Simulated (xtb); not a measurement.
**Energy and gradient calculation, with input and output: C₃H₈FSi (charge +2)**

The run: energy and gradient calculation of C₃H₈FSi, charge +2, multiplicity 2. Method and program: GFN0-xTB (xtb 6.7.1).

The geometry is that of the parent species in another charge or spin state. The geometry comes from this level: GFN2-xTB.

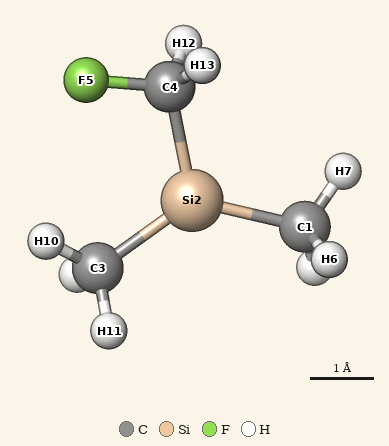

The input geometry (ball-and-stick view, seen at a tilt; atoms are numbered from 1 in the order of the input). Bond lengths as drawn: C–F 1.37 Å, C–H 1.09 to 1.10 Å and C–Si 1.87 to 1.92 Å.

### Input file (geom.xyz)
```
13

C     -1.80866    -0.58944    -0.47237
Si    -0.04982    -0.11734    -0.01469
C      1.45881    -1.19566     0.25349
C      0.26023     1.76244     0.20422
F      1.60470     1.94163     0.40404
H     -1.88694    -0.83811    -1.53160
H     -2.51635     0.22043    -0.27585
H     -2.14761    -1.46683     0.07835
H      1.48597    -1.59463     1.27034
H      2.37739    -0.61507     0.11311
H      1.48705    -2.04927    -0.42629
H     -0.25113     2.18863     1.07453
H     -0.01365     2.35322    -0.67728
```

Machine: 1 thread of Intel Xeon (Granite Rapids), 64 GiB of memory available, shared host.

Launch command:
```bash
xtb geom.xyz -c 2 -u 1 --gfn 0 --grad > out.txt
```

### The program's output
```
* xtb version 6.7.1
   ID    Z sym.   atoms
    1    6 C      1, 3, 4
    2   14 Si     2
    3    9 F      5
    4    1 H      6-13

           -------------------------------------------------
          |                Calculation Setup                |
           -------------------------------------------------

          program call               : xtb geom.xyz -c 2 -u 1 --gfn 0 --grad
          coordinate file            : geom.xyz
          omp threads                :                     1

           -------------------------------------------------
          |                 G F N 0 - x T B                 |
           -------------------------------------------------

      * Hamiltonian:
        H0-scaling (s, p, d)           2.000000    2.486800    2.270000
        zeta-weighting                 1.000000
      * Dispersion:
        s8                             2.850000
        a1                             0.800000
        a2                             4.600000
        s9                             0.000000
      * Repulsion:
        kExp                           1.500000
        rExp                           1.000000
      * Coulomb:
        alpha                          0.000000
        third order                    atomic
        anisotropic                    false
      * Polar bond correction:
        rad-shift                      0.053700
        strength                      -0.012900
        en-exp                         3.484700
        en-scale                       0.509700

          ...................................................
          :                      SETUP                      :
          :.................................................:
          :  # basis functions                  42          :
          :  # atomic orbitals                  41          :
          :  # shells                           27          :
          :  # electrons                        29          :
          :  electronic temp.          300.0000000     K    :
          :  accuracy                    1.0000000          :
          :  -> integral cutoff          0.2500000E+02      :
          :  -> integral neglect         0.1000000E-07      :
          ...................................................
  Checking positiv definite overlap ...  done.

         #    Occupation            Energy/Eh            Energy/eV
      -------------------------------------------------------------
         1        2.0000           -0.8191960             -22.2915
       ...           ...                  ...                  ...
         9        2.0000           -0.5274386             -14.3523
        10        2.0000           -0.5271246             -14.3438
        11        2.0000           -0.4837211             -13.1627
        12        2.0000           -0.4612560             -12.5514
        13        2.0000           -0.4470125             -12.1638
        14        1.9999           -0.4343383             -11.8189
        15        1.0001           -0.4163795             -11.3303 (HOMO)
        16                         -0.3042402              -8.2788 (LUMO)
        17                         -0.2263091              -6.1582
        18                         -0.1935544              -5.2669
        19                         -0.1753305              -4.7710
        20                         -0.1520929              -4.1387
       ...                                ...                  ...
        41                          0.7145397              19.4436
      -------------------------------------------------------------
                  HL-Gap            0.1121392 Eh            3.0515 eV
             Fermi-level            0.0000000 Eh            0.0000 eV

 EHT (total)                   0 d,  0 h,  0 min,  0.002 sec
 EHT setup                      ...        0 min,  0.000 sec (  2.448%)
 Coordination number            ...        0 min,  0.000 sec (  1.292%)
 EEQ model density              ...        0 min,  0.000 sec (  1.486%)
 D4 Dispersion                  ...        0 min,  0.000 sec (  5.004%)
 Integral evaluation            ...        0 min,  0.001 sec ( 27.579%)
 Cholesky factorization         ...        0 min,  0.000 sec (  1.389%)
 Zeroth order Hamiltonian       ...        0 min,  0.000 sec ( 11.084%)
 Gradient calculation           ...        0 min,  0.001 sec ( 46.326%)

         :::::::::::::::::::::::::::::::::::::::::::::::::::::
         ::                     SUMMARY                     ::
         :::::::::::::::::::::::::::::::::::::::::::::::::::::
         :: total energy             -12.740166119801 Eh    ::
         :: gradient norm              0.079241063518 Eh/a0 ::
         :: HOMO-LUMO gap              3.051464048044 eV    ::
         ::.................................................::
         :: H0 energy                -15.771338675776 Eh    ::
         :: repulsion energy           0.199584784684 Eh    ::
         :: electrostat energy         2.846738551639 Eh    ::
         :: -> Gsolv                   0.000000000000 Eh    ::
         ::    -> Gsasa                0.000000000000 Eh    ::
         ::    -> Gshift               0.000000000000 Eh    ::
         :: dispersion energy         -0.002370462142 Eh    ::
         :: short-range corr.         -0.012780318206 Eh    ::
         :: add. restraining           0.000000000000 Eh    ::
         :: total charge               2.000000000000 e     ::
         :::::::::::::::::::::::::::::::::::::::::::::::::::::

           -------------------------------------------------
          |                Property Printout                |
           -------------------------------------------------

    * Orbital Energies and Occupations

         #    Occupation            Energy/Eh            Energy/eV
      -------------------------------------------------------------
         1        2.0000           -0.8191960             -22.2915
       ...           ...                  ...                  ...
         3        2.0000           -0.6212443             -16.9049
         4        2.0000           -0.5969798             -16.2446
         5        2.0000           -0.5361076             -14.5882
         6        2.0000           -0.5351205             -14.5614
         7        2.0000           -0.5296192             -14.4117
         8        2.0000           -0.5277242             -14.3601
         9        2.0000           -0.5274386             -14.3523
        10        2.0000           -0.5271246             -14.3438
        11        2.0000           -0.4837211             -13.1627
        12        2.0000           -0.4612560             -12.5514
        13        2.0000           -0.4470125             -12.1638
        14        1.9999           -0.4343383             -11.8189
        15        1.0001           -0.4163795             -11.3303 (HOMO)
        16                         -0.3042402              -8.2788 (LUMO)
        17                         -0.2263091              -6.1582
        18                         -0.1935544              -5.2669
        19                         -0.1753305              -4.7710
        20                         -0.1520929              -4.1387
        21                         -0.1340153              -3.6467
        22                         -0.1273333              -3.4649
        23                         -0.1215166              -3.3066
        24                         -0.0896791              -2.4403
        25                         -0.0890311              -2.4227
        26                         -0.0864207              -2.3516
       ...                                ...                  ...
        41                          0.7145397              19.4436
      -------------------------------------------------------------
                  HL-Gap            0.1121392 Eh            3.0515 eV
             Fermi-level            0.0000000 Eh            0.0000 eV

     #   Z          covCN         q      C6AA      α(0)
     1   6 C        3.651    -0.733    45.210     9.763
     2  14 Si       2.642     0.695   190.050    29.551
     3   6 C        3.651    -0.703    43.886     9.620
     4   6 C        3.502    -0.101    26.616     7.701
     5   9 F        0.797    -0.104    10.339     3.704
     6   1 H        0.924     0.396     0.484     1.088
     7   1 H        0.924     0.383     0.509     1.115
     8   1 H        0.925     0.400     0.477     1.080
     9   1 H        0.924     0.394     0.486     1.091
    10   1 H        0.924     0.404     0.469     1.071
    11   1 H        0.924     0.395     0.485     1.089
    12   1 H        0.924     0.288     0.745     1.350
    13   1 H        0.924     0.288     0.746     1.351

 Mol. C6AA /au·bohr⁶  :       1662.078237
 Mol. C8AA /au·bohr⁸  :      60441.890352
 Mol. α(0) /au        :         69.574299

Wiberg/Mayer (AO) data.
largest (>0.10) Wiberg bond orders for each atom

 ---------------------------------------------------------------------------
     #   Z sym  total        # sym  WBO       # sym  WBO       # sym  WBO
 ---------------------------------------------------------------------------
     1   6 C    3.952 --     2 Si   0.983     7 H    0.955     8 H    0.953
                             6 H    0.952
     2  14 Si   3.051 --     3 C    0.985     1 C    0.983     4 C    0.688
                             5 F    0.151
     3   6 C    3.952 --     2 Si   0.985    11 H    0.955    10 H    0.954
                             9 H    0.952
     4   6 C    3.814 --     5 F    1.190    13 H    0.947    12 H    0.947
                             2 Si   0.688
     5   9 F    1.491 --     4 C    1.190     2 Si   0.151
     6   1 H    0.986 --     1 C    0.952
     7   1 H    0.984 --     1 C    0.955
     8   1 H    0.985 --     1 C    0.953
     9   1 H    0.985 --     3 C    0.952
    10   1 H    0.987 --     3 C    0.954
    11   1 H    0.985 --     3 C    0.955
    12   1 H    1.009 --     4 C    0.947
    13   1 H    1.009 --     4 C    0.947
 ---------------------------------------------------------------------------

Topologies differ in total number of bonds
Writing topology from bond orders to xtbtopo.mol

 dipole moment from electron density (au)
     X       Y       Z
   0.6233   1.9190   0.2828  total (Debye):    5.178

           -------------------------------------------------
          | TOTAL ENERGY              -12.740166119801 Eh   |
          | GRADIENT NORM               0.079241063518 Eh/α |
          | HOMO-LUMO GAP               3.051464048044 eV   |
           -------------------------------------------------

------------------------------------------------------------------------
------------------------------------------------------------------------
 total:
 *  cpu-time:     0 d,  0 h,  0 min,  0.009 sec
 * ratio c/w:     1.000 speedup
 SCF:
 *  cpu-time:     0 d,  0 h,  0 min,  0.003 sec
 * ratio c/w:     1.000 speedup
```

### Standard error
```
normal termination of xtb
```

### Key numbers

| quantity | value |
| --- | --- |
| outcome | converged |
| electrons treated | 29 |
| total energy | −12.740166 hartree |
| dispersion energy | −0.002370 hartree |
| basis functions | 42 |
| largest force | 2.887 eV/Å |
| peak memory | 0.068 GiB |
